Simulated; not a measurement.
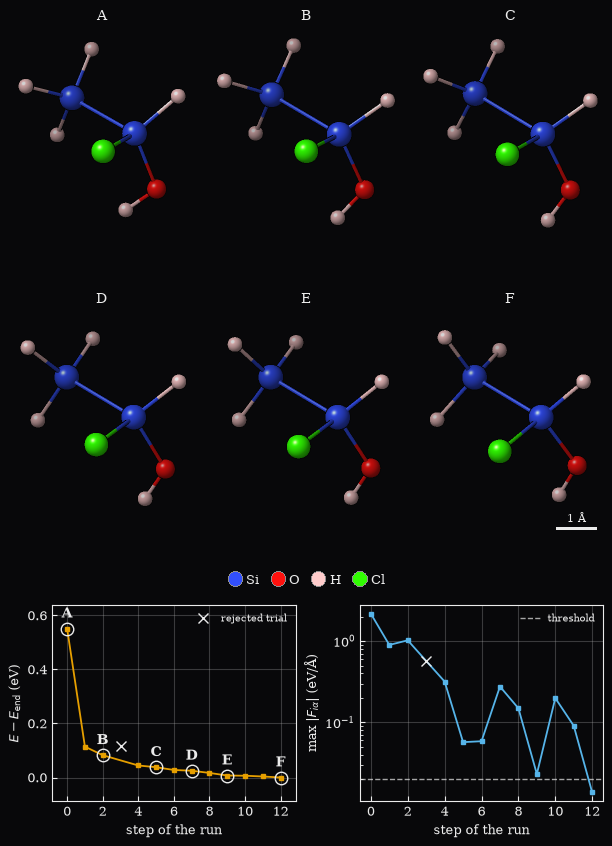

Frames of a relaxation of Si2H5OCl, marked on the history of the run. A ball-and-stick model, seen from a free direction.

The run prepares the start of a later molecular dynamics calculation, from a guessed geometry.

Theory: RKS PBE-D4/6-31G.

Input
```yaml
crystal:
  periodic: [false, false, false]
  atoms:
    - { symbol: Si, position_ang: [0.0, 0.0, 0.0] }
    - { symbol: O, position_ang: [0.0, 0.0, 1.68] }
    - { symbol: H, position_ang: [-0.9095, -0.2814, 2.0171] }
    - { symbol: H, position_ang: [1.3768, 0.0, -0.4862] }
    - { symbol: Cl, position_ang: [-1.0032, 1.7381, -0.7093] }
    - { symbol: Si, position_ang: [-1.0456, -1.8115, -0.7393] }
    - { symbol: H, position_ang: [-1.7029, -2.4846, 0.3772] }
    - { symbol: H, position_ang: [-2.0454, -1.4265, -1.7311] }
    - { symbol: H, position_ang: [-0.0777, -2.7173, -1.3511] }
basis:
  gaussian: { orbitals: "6-31G" }
hamiltonian:
  xc: pbe
  dispersion: d4
relax:
  f_tol: 0.02
  max_steps: 40
```

Command:
```bash
dft run input.yaml --threads 1 --pin off --max-ram 2048MiB --backend cpu --events-out ev --progress --plain --runs-dir out
```

> What happens along the run?

H7 moves most after the best rigid fit: 0.90 Å. Largest moves by element: H 0.90 Å, Cl 0.53 Å, O 0.37 Å, Si 0.17 Å. Some distances before and after: Si1–Si6 2.218 → 2.369 Å, Si1–Cl5 2.128 → 2.221 Å, Si1–O2 1.680 → 1.740 Å, Si6–H7 1.460 → 1.512 Å. Among the angles between lasting bonds that change: Si1–O2–H3 109.5° → 120.6°, H4–Si1–Si6 109.5° → 117.0°, O2–Si1–H4 109.5° → 102.8°. Among other motions, groups turn about Si1–Si6 by about 50°. The energy falls by 0.551 eV in 11 accepted moves (12 points after the start). Largest force component: 2.2 eV/Å at the start, 0.014 eV/Å at the end. The line search rejected the trial step at point 3 of the run, counted from 0. Cost: 40 s on 1 thread of Arm Neoverse V1, with other jobs on the host, peak memory 0.13 GiB. From step 0 to 2: H3 moves most (0.29 Å), energy −0.469 eV. From step 2 to 5: H3 moves most (0.17 Å), energy −0.044 eV. From step 5 to 7: H atoms move most (0.34 Å), energy −0.013 eV. From step 7 to 9: H7 moves most (0.12 Å), energy −0.018 eV. From step 9 to 12: H7 moves most (0.25 Å), energy −0.007 eV.

Limits of the set-up: the basis has no polarisation functions, which atoms past neon need.
